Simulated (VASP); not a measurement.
# 2H-WSe2 monolayer and its bilayer, part 8 of 9

Aim: relax 2H-WSe2 monolayer, place its levels against the vacuum, then find how two sheets stack and bind.

VASP 6.6.1, plane waves and PAW; the level of theory is named at each step.

So far. Step 12 (A rigid stacking): Energy at zero smearing: -162.75412 eV.

### 13. Relaxing the bilayer

Level of this step: r2SCAN with rVV10, no spin polarisation; plane waves and PAW (W, Se) (VASP).

The lowest stacking relaxes at the monolayer's lattice.

INCAR

```
SYSTEM = WSe2
PREC = Normal
ENCUT = 350
EDIFF = 1E-07
NELM = 120
ISMEAR = 0
SIGMA = 0.03
LREAL = .FALSE.
ALGO = Normal
METAGGA = R2SCAN
LUSE_VDW = .TRUE.
IVDW_NL = 2
BPARAM = 11.95
CPARAM = 0.0093
LASPH = .TRUE.
NBANDS = 24
LORBIT = 11
LWAVE = .FALSE.
LCHARG = .FALSE.
KPAR = 4
IBRION = 2
NSW = 70
ISIF = 2
EDIFFG = -0.004
POTIM = 0.8
MAXMIX = 40
IDIPOL = 3
LDIPOL = .TRUE.
DIPOL = 0.5 0.5 0.5
```

POSCAR

```
WSe2
1.0
    3.2949711325      0.0000000000      0.0000000000
   -1.6474855662      2.8535287055      0.0000000000
    0.0000000000      0.0000000000     26.7564902800
W Se
2 4
Direct
    0.3333333300      0.6666666700      0.3798750300
    0.6666666700      0.3333333300      0.6201249700
    0.6666666700      0.3333333300      0.3176799300
    0.6666666700      0.3333333300      0.4420701300
    0.3333333300      0.6666666700      0.5579298700
    0.3333333300      0.6666666700      0.6823200700
```

KPOINTS

```
Automatic mesh
0
Gamma
12 12 1
0 0 0
```

Potentials, in the order of the species: W and Se (PBE family, release 64).

Launch:

```bash
> mpirun -np 4 vasp_std
```

Output:

```text
[... set-up lines as in an earlier step ...]
 entering main loop
       N       E                     dE             d eps       ncg     rms          rms(c)
Total rVV10 correction in eV:      0.9063824    50.8315537
Total rVV10 correction in eV:      0.9063824    50.8315537
Total rVV10 correction in eV:      0.9063824    50.8315537
Total rVV10 correction in eV:      0.9063824    50.8315537
[... 5 cycles as in an earlier step ...]
Total rVV10 correction in eV:      0.9067899    50.8322571
Total rVV10 correction in eV:      0.9067899    50.8322571
Total rVV10 correction in eV:      0.9067899    50.8322571
Total rVV10 correction in eV:      0.9067899    50.8322571
[... 1 cycle as in an earlier step ...]
Total rVV10 correction in eV:      0.9005694    50.8338449
Total rVV10 correction in eV:      0.9005694    50.8338449
Total rVV10 correction in eV:      0.9005694    50.8338449
Total rVV10 correction in eV:      0.9005694    50.8338449
[... 1 cycle as in an earlier step ...]
Total rVV10 correction in eV:      0.9057547    50.8335886
Total rVV10 correction in eV:      0.9057547    50.8335886
Total rVV10 correction in eV:      0.9057547    50.8335886
Total rVV10 correction in eV:      0.9057547    50.8335886
[... 1 cycle as in an earlier step ...]
Total rVV10 correction in eV:      0.9092872    50.8331644
Total rVV10 correction in eV:      0.9092872    50.8331644
Total rVV10 correction in eV:      0.9092872    50.8331644
Total rVV10 correction in eV:      0.9092872    50.8331644
[... 1 cycle as in an earlier step ...]
Total rVV10 correction in eV:      0.9129623    50.8329440
Total rVV10 correction in eV:      0.9129623    50.8329440
Total rVV10 correction in eV:      0.9129623    50.8329440
Total rVV10 correction in eV:      0.9129623    50.8329440
[... 1 cycle as in an earlier step ...]
Total rVV10 correction in eV:      0.9135512    50.8327000
Total rVV10 correction in eV:      0.9135512    50.8327000
Total rVV10 correction in eV:      0.9135512    50.8327000
Total rVV10 correction in eV:      0.9135512    50.8327000
[... 1 cycle as in an earlier step ...]
Total rVV10 correction in eV:      0.9148922    50.8323858
Total rVV10 correction in eV:      0.9148922    50.8323858
Total rVV10 correction in eV:      0.9148922    50.8323858
Total rVV10 correction in eV:      0.9148922    50.8323858
[... 1 cycle as in an earlier step ...]
Total rVV10 correction in eV:      0.9151550    50.8322183
Total rVV10 correction in eV:      0.9151550    50.8322183
Total rVV10 correction in eV:      0.9151550    50.8322183
Total rVV10 correction in eV:      0.9151550    50.8322183
DAV:  13    -0.162785876984E+03   -0.25226E-03   -0.64772E-05  1208   0.453E-02    0.341E-02
Total rVV10 correction in eV:      0.9157094    50.8319777
Total rVV10 correction in eV:      0.9157094    50.8319777
Total rVV10 correction in eV:      0.9157094    50.8319777
Total rVV10 correction in eV:      0.9157094    50.8319777
DAV:  14    -0.162786267528E+03   -0.39054E-03   -0.74638E-05  1064   0.516E-02    0.160E-02
Total rVV10 correction in eV:      0.9163630    50.8316604
Total rVV10 correction in eV:      0.9163630    50.8316604
Total rVV10 correction in eV:      0.9163630    50.8316604
Total rVV10 correction in eV:      0.9163630    50.8316604
DAV:  15    -0.162786708053E+03   -0.44053E-03   -0.13359E-04  1120   0.627E-02    0.188E-02
Total rVV10 correction in eV:      0.9166317    50.8315555
Total rVV10 correction in eV:      0.9166317    50.8315555
Total rVV10 correction in eV:      0.9166317    50.8315555
Total rVV10 correction in eV:      0.9166317    50.8315555
DAV:  16    -0.162786900520E+03   -0.19247E-03   -0.38859E-05  1072   0.346E-02    0.169E-02
Total rVV10 correction in eV:      0.9166935    50.8315480
Total rVV10 correction in eV:      0.9166935    50.8315480
Total rVV10 correction in eV:      0.9166935    50.8315480
Total rVV10 correction in eV:      0.9166935    50.8315480
DAV:  17    -0.162786978852E+03   -0.78332E-04   -0.43851E-05   992   0.338E-02    0.440E-03
Total rVV10 correction in eV:      0.9167098    50.8315513
Total rVV10 correction in eV:      0.9167098    50.8315513
Total rVV10 correction in eV:      0.9167098    50.8315513
Total rVV10 correction in eV:      0.9167098    50.8315513
DAV:  18    -0.162787009407E+03   -0.30555E-04   -0.15683E-05  1104   0.150E-02    0.474E-03
Total rVV10 correction in eV:      0.9166940    50.8315678
Total rVV10 correction in eV:      0.9166940    50.8315678
Total rVV10 correction in eV:      0.9166940    50.8315678
Total rVV10 correction in eV:      0.9166940    50.8315678
DAV:  19    -0.162787030558E+03   -0.21151E-04   -0.58134E-06  1096   0.105E-02    0.368E-03
Total rVV10 correction in eV:      0.9166935    50.8315711
Total rVV10 correction in eV:      0.9166935    50.8315711
Total rVV10 correction in eV:      0.9166935    50.8315711
Total rVV10 correction in eV:      0.9166935    50.8315711
DAV:  20    -0.162787042410E+03   -0.11851E-04   -0.46293E-07   960   0.570E-03    0.171E-03
Total rVV10 correction in eV:      0.9166874    50.8315743
Total rVV10 correction in eV:      0.9166874    50.8315743
Total rVV10 correction in eV:      0.9166874    50.8315743
Total rVV10 correction in eV:      0.9166874    50.8315743
DAV:  21    -0.162787063318E+03   -0.20909E-04   -0.63320E-07   976   0.554E-03    0.586E-04
Total rVV10 correction in eV:      0.9166784    50.8315822
Total rVV10 correction in eV:      0.9166784    50.8315822
Total rVV10 correction in eV:      0.9166784    50.8315822
Total rVV10 correction in eV:      0.9166784    50.8315822
DAV:  22    -0.162787074126E+03   -0.10808E-04   -0.11003E-06  1048   0.697E-03    0.669E-04
Total rVV10 correction in eV:      0.9166786    50.8315757
Total rVV10 correction in eV:      0.9166786    50.8315757
Total rVV10 correction in eV:      0.9166786    50.8315757
Total rVV10 correction in eV:      0.9166786    50.8315757
DAV:  23    -0.162787074560E+03   -0.43426E-06   -0.31398E-07   952   0.450E-03    0.323E-04
Total rVV10 correction in eV:      0.9166782    50.8315734
Total rVV10 correction in eV:      0.9166782    50.8315734
Total rVV10 correction in eV:      0.9166782    50.8315734
Total rVV10 correction in eV:      0.9166782    50.8315734
DAV:  24    -0.162787075932E+03   -0.13714E-05   -0.48689E-08   768   0.197E-03    0.216E-04
Total rVV10 correction in eV:      0.9166779    50.8315723
Total rVV10 correction in eV:      0.9166779    50.8315723
Total rVV10 correction in eV:      0.9166779    50.8315723
Total rVV10 correction in eV:      0.9166779    50.8315723
DAV:  25    -0.162787076350E+03   -0.41787E-06   -0.34806E-08   744   0.160E-03    0.800E-05
Total rVV10 correction in eV:      0.9166783    50.8315720
[...]
trial: gam= 0.00000 g(F)=  0.485E-03 g(S)=  0.000E+00 ort = 0.000E+00 (trialstep = 0.100E+01)
 search vector abs. value=  0.485E-03
 bond charge predicted
       N       E                     dE             d eps       ncg     rms          rms(c)
Total rVV10 correction in eV:      0.9171524    50.8315721
Total rVV10 correction in eV:      0.9171524    50.8315721
Total rVV10 correction in eV:      0.9171524    50.8315721
Total rVV10 correction in eV:      0.9171524    50.8315721
DAV:   1    -0.162787229011E+03   -0.15370E-03   -0.69340E-02   912   0.130E+00    0.538E-02
Total rVV10 correction in eV:      0.9172934    50.8316222
Total rVV10 correction in eV:      0.9172934    50.8316222
Total rVV10 correction in eV:      0.9172934    50.8316222
Total rVV10 correction in eV:      0.9172934    50.8316222
DAV:   2    -0.162787464361E+03   -0.23535E-03   -0.15866E-03  1168   0.205E-01    0.943E-02
Total rVV10 correction in eV:      0.9171973    50.8316035
Total rVV10 correction in eV:      0.9171973    50.8316035
Total rVV10 correction in eV:      0.9171973    50.8316035
Total rVV10 correction in eV:      0.9171973    50.8316035
DAV:   3    -0.162787437693E+03    0.26668E-04   -0.11504E-04  1128   0.694E-02    0.446E-02
Total rVV10 correction in eV:      0.9171489    50.8316571
Total rVV10 correction in eV:      0.9171489    50.8316571
Total rVV10 correction in eV:      0.9171489    50.8316571
Total rVV10 correction in eV:      0.9171489    50.8316571
DAV:   4    -0.162787461561E+03   -0.23867E-04   -0.10610E-04  1104   0.568E-02    0.245E-02
Total rVV10 correction in eV:      0.9171069    50.8317043
Total rVV10 correction in eV:      0.9171069    50.8317043
Total rVV10 correction in eV:      0.9171069    50.8317043
Total rVV10 correction in eV:      0.9171069    50.8317043
DAV:   5    -0.162787450979E+03    0.10582E-04   -0.18974E-05  1024   0.278E-02    0.152E-02
Total rVV10 correction in eV:      0.9171257    50.8315932
Total rVV10 correction in eV:      0.9171257    50.8315932
Total rVV10 correction in eV:      0.9171257    50.8315932
Total rVV10 correction in eV:      0.9171257    50.8315932
DAV:   6    -0.162787473527E+03   -0.22548E-04   -0.98941E-06  1056   0.197E-02    0.372E-03
Total rVV10 correction in eV:      0.9171294    50.8315732
Total rVV10 correction in eV:      0.9171294    50.8315732
Total rVV10 correction in eV:      0.9171294    50.8315732
Total rVV10 correction in eV:      0.9171294    50.8315732
DAV:   7    -0.162787469808E+03    0.37185E-05   -0.20159E-06  1096   0.119E-02    0.356E-03
Total rVV10 correction in eV:      0.9171347    50.8315748
Total rVV10 correction in eV:      0.9171347    50.8315748
Total rVV10 correction in eV:      0.9171347    50.8315748
Total rVV10 correction in eV:      0.9171347    50.8315748
DAV:   8    -0.162787470276E+03   -0.46737E-06   -0.35596E-07   952   0.417E-03    0.725E-04
Total rVV10 correction in eV:      0.9171348    50.8315727
Total rVV10 correction in eV:      0.9171348    50.8315727
Total rVV10 correction in eV:      0.9171348    50.8315727
Total rVV10 correction in eV:      0.9171348    50.8315727
DAV:   9    -0.162787475038E+03   -0.47622E-05   -0.14924E-07   752   0.350E-03    0.365E-04
Total rVV10 correction in eV:      0.9171355    50.8315715
Total rVV10 correction in eV:      0.9171355    50.8315715
Total rVV10 correction in eV:      0.9171355    50.8315715
Total rVV10 correction in eV:      0.9171355    50.8315715
DAV:  10    -0.162787473205E+03    0.18333E-05   -0.47150E-08   704   0.210E-03    0.154E-04
Total rVV10 correction in eV:      0.9171356    50.8315709
Total rVV10 correction in eV:      0.9171356    50.8315709
Total rVV10 correction in eV:      0.9171356    50.8315709
Total rVV10 correction in eV:      0.9171356    50.8315709
DAV:  11    -0.162787472312E+03    0.89274E-06   -0.16954E-08   632   0.126E-03    0.850E-05
Total rVV10 correction in eV:      0.9171354    50.8315708
Total rVV10 correction in eV:      0.9171354    50.8315708
Total rVV10 correction in eV:      0.9171354    50.8315708
Total rVV10 correction in eV:      0.9171354    50.8315708
DAV:  12    -0.162787471557E+03    0.75453E-06   -0.96132E-09   624   0.105E-03    0.560E-05
Total rVV10 correction in eV:      0.9171354    50.8315708
Total rVV10 correction in eV:      0.9171354    50.8315708
Total rVV10 correction in eV:      0.9171354    50.8315708
Total rVV10 correction in eV:      0.9171354    50.8315708
DAV:  13    -0.162787471611E+03   -0.53724E-07   -0.16545E-09   544   0.402E-04
Total rVV10 correction in eV:      0.9171354    50.8315708
Total rVV10 correction in eV:      0.9171354    50.8315708
Total rVV10 correction in eV:      0.9171354    50.8315708
Total rVV10 correction in eV:      0.9171354    50.8315708
Total rVV10 correction in eV:      0.9171354    50.8315708
Total rVV10 correction in eV:      0.9171354    50.8315708
Total rVV10 correction in eV:      0.9171354    50.8315708
Total rVV10 correction in eV:      0.9171354    50.8315708
   2 F= -.16278747E+03 E0= -.16278747E+03  d E =-.396347E-03
[... from here on, the cycles between the ionic steps are left out ...]
   3 F= -.16278774E+03 E0= -.16278774E+03  d E =-.665203E-03
   4 F= -.16278783E+03 E0= -.16278783E+03  d E =-.903730E-04
   5 F= -.16278809E+03 E0= -.16278809E+03  d E =-.353223E-03
   6 F= -.16278857E+03 E0= -.16278857E+03  d E =-.828870E-03
   7 F= -.16278934E+03 E0= -.16278934E+03  d E =-.160351E-02
   8 F= -.16279016E+03 E0= -.16279016E+03  d E =-.241955E-02
   9 F= -.16279090E+03 E0= -.16279090E+03  d E =-.741209E-03
  10 F= -.16279258E+03 E0= -.16279258E+03  d E =-.242100E-02
  11 F= -.16279362E+03 E0= -.16279362E+03  d E =-.345599E-02
  12 F= -.16279368E+03 E0= -.16279368E+03  d E =-.351510E-02
  13 F= -.16279402E+03 E0= -.16279402E+03  d E =-.345447E-03
  14 F= -.16279435E+03 E0= -.16279435E+03  d E =-.676012E-03
  15 F= -.16279436E+03 E0= -.16279436E+03  d E =-.689571E-03
  16 F= -.16279445E+03 E0= -.16279445E+03  d E =-.899212E-04
  17 F= -.16279451E+03 E0= -.16279451E+03  d E =-.145932E-03
  18 F= -.16279451E+03 E0= -.16279451E+03  d E =-.145633E-03
  19 F= -.16279453E+03 E0= -.16279453E+03  d E =-.201425E-04
 trial-energy change:   -0.000020  1 .order   -0.000013   -0.000045    0.000019
 step:   0.5193(harm=  0.4557)  dis= 0.00106  next Energy=  -162.794532 (dE=-0.219E-04)
 bond charge predicted
       N       E                     dE             d eps       ncg     rms          rms(c)
Total rVV10 correction in eV:      0.9301010    50.8315563
Total rVV10 correction in eV:      0.9301010    50.8315563
Total rVV10 correction in eV:      0.9301010    50.8315563
Total rVV10 correction in eV:      0.9301010    50.8315563
DAV:   1    -0.162794530793E+03   -0.33471E-06   -0.11946E-04   920   0.528E-02    0.488E-03
Total rVV10 correction in eV:      0.9301013    50.8315562
Total rVV10 correction in eV:      0.9301013    50.8315562
Total rVV10 correction in eV:      0.9301013    50.8315562
Total rVV10 correction in eV:      0.9301013    50.8315562
DAV:   2    -0.162794531135E+03   -0.34144E-06   -0.54166E-06  1216   0.144E-02    0.409E-04
Total rVV10 correction in eV:      0.9301009    50.8315566
Total rVV10 correction in eV:      0.9301009    50.8315566
Total rVV10 correction in eV:      0.9301009    50.8315566
Total rVV10 correction in eV:      0.9301009    50.8315566
DAV:   3    -0.162794531111E+03    0.23298E-07   -0.17189E-07   800   0.370E-03
Total rVV10 correction in eV:      0.9301006    50.8315562
Total rVV10 correction in eV:      0.9301006    50.8315562
Total rVV10 correction in eV:      0.9301006    50.8315562
Total rVV10 correction in eV:      0.9301006    50.8315562
Total rVV10 correction in eV:      0.9301009    50.8315563
Total rVV10 correction in eV:      0.9301009    50.8315563
Total rVV10 correction in eV:      0.9301009    50.8315563
Total rVV10 correction in eV:      0.9301009    50.8315563
  20 F= -.16279453E+03 E0= -.16279453E+03  d E =-.207914E-04
 curvature:  -0.31 expect dE=-0.685E-06 dE for cont linesearch -0.241E-06
 trial: gam= 0.00000 g(F)=  0.220E-05 g(S)=  0.000E+00 ort =-0.919E-05 (trialstep = 0.618E+00)
 search vector abs. value=  0.220E-05
 reached required accuracy - stopping structural energy minimisation
```

It took 18 min on 4 MPI ranks of AMD EPYC 9R45, shared host; peak memory 1.4 GiB; 73 min of CPU time.

From OUTCAR (step 13):

```text
   NELECT =      36.0000    total number of electrons

 E-fermi :  -0.2183

 k-point     1 :       0.0000    0.0000    0.0000
  band No.  band energies     occupation
    ...
     14      -1.8038      2.00000
     15      -1.7827      2.00000
     16      -1.7827      2.00000
     17      -0.9490      2.00000
     18      -0.3512      2.00000
     19       2.6678      0.00000
     20       2.6678      0.00000
     21       2.6945      0.00000
     22       2.6945      0.00000
     23       2.8267      0.00000
    ...

  Total        0.0231307      0.0231307     -0.1723651      0.0000000     -0.0000000      0.0000000
  in kB        0.1473111      0.1473111     -1.0977335      0.0000000     -0.0000000      0.0000000
  external PRESSURE =      -0.2677037 kB  Pullay stress =       0.0000000 kB

 POSITION                                       TOTAL-FORCE (eV/Angst)
 -----------------------------------------------------------------------------------
     -0.00000      1.90235     10.07464         0.000000     -0.000000     -0.002438
      1.64749      0.95118     16.68185         0.000000      0.000000      0.002438
      1.64749      0.95118      8.40976         0.000000      0.000000      0.001680
      1.64749      0.95118     11.74088        -0.000000     -0.000000      0.002336
     -0.00000      1.90235     15.01561         0.000000      0.000000     -0.002336
     -0.00000      1.90235     18.34673        -0.000000     -0.000000     -0.001680
 -----------------------------------------------------------------------------------
    total drift:                                0.000000      0.000000      0.000000

  FREE ENERGIE OF THE ION-ELECTRON SYSTEM (eV)
  ---------------------------------------------------
  free  energy   TOTEN  =      -162.7945311113 eV

  energy  without entropy=     -162.7945311113  energy(sigma->0) =     -162.79453111

 vacuum level on the upper side and lower side of the slab         4.941         4.941

[... 9 parts as in an earlier step ...]

[... 10 further parts left out ...]
```

The steps of the relaxation:

| step | energy less that of the first step (eV) | largest force (eV/Å) |
| --- | --- | --- |
| 1 | 0.0000 | 0.0419 |
| 2 | -0.0004 | 0.0494 |
| 3 | -0.0007 | 0.1105 |
| 4 | -0.0008 | 0.1102 |
| 5 | -0.0010 | 0.1094 |
| 6 | -0.0015 | 0.1076 |
| 7 | -0.0023 | 0.1039 |
| 8 | -0.0031 | 0.1090 |
| 9 | -0.0038 | 0.0890 |
| 10 | -0.0055 | 0.0385 |
| 11 | -0.0065 | 0.0878 |
| 12 | -0.0066 | 0.0657 |
| 13 | -0.0069 | 0.0504 |
| 14 | -0.0073 | 0.0482 |
| 15 | -0.0073 | 0.0510 |
| 16 | -0.0074 | 0.0464 |
| 17 | -0.0074 | 0.0165 |
| 18 | -0.0074 | 0.0165 |
| 19 | -0.0075 | 0.0070 |
| 20 | -0.0075 | 0.0024 |

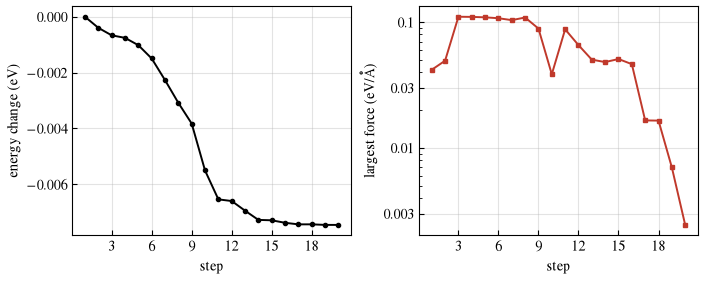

Energy and largest force along the relaxation.

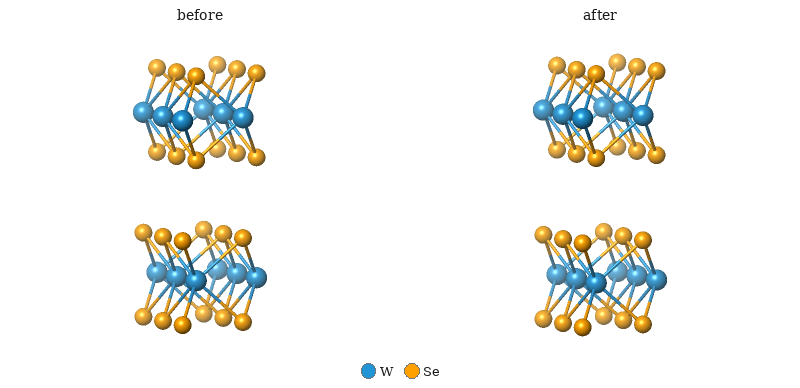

The structure before and after the relaxation, drawn at the same scale.

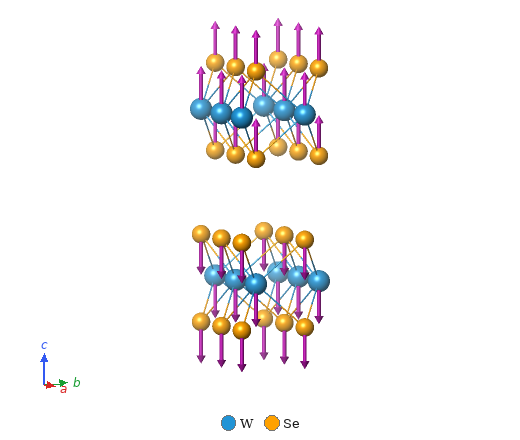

Displacements in the relaxation, exaggerated; the longest in the cell stands for 0.09 Å. 3×2×1 cells are drawn.

The atoms that moved most (Å):

```csv
atom,dx,dy,dz,length
Se6,0.000,0.000,0.090,0.090
Se3,0.000,0.000,-0.090,0.090
W1,0.000,0.000,-0.089,0.089
W2,0.000,0.000,0.089,0.089
Se4,0.000,0.000,-0.087,0.087
Se5,0.000,0.000,0.087,0.087
```

The relaxed structure:

```xyz
6
Lattice="3.2950 0.0000 0.0000 -1.6475 2.8535 0.0000 0.0000 0.0000 26.7565" Properties=species:S:1:pos:R:3
W     0.0000    1.9024   10.0746
W     1.6475    0.9512   16.6818
Se    1.6475    0.9512    8.4098
Se    1.6475    0.9512   11.7409
Se    0.0000    1.9024   15.0156
Se    0.0000    1.9024   18.3467
```

This step gave:

```
electronic cycles              : 270
free energy (TOTEN)            : -162.7945 eV
Fermi energy                   : -0.2183 eV
dipole moment                  : 0, 0, 0 e·Å
gap on the k-mesh              : 1.550 eV
least direct gap on the k-mesh : 1.670 eV
```

The run ended after 20 ionic steps, 0.007 eV below its first step, once the forces on the free atoms met EDIFFG = -0.004.

[end of part 8 of 9]

[Lines on the potential files, build, host, timing and source positions are cut from VASP's logs without a mark.]

[Logs are printed without paths, hosts, clocks, repeated set-up lines and the standing remarks that a program may print on its own settings, such as how far it seeks lower states.]

[Hosts, paths, dates, database ids (printed as entryN), source tags and the programs' standing remarks are cut or masked in the printed files.]

[Runs that stopped without an error message from VASP are left out.]

[In band tables of VASP the shares of atoms and orbitals are scaled to a sum of 1 inside the atoms' spheres.]
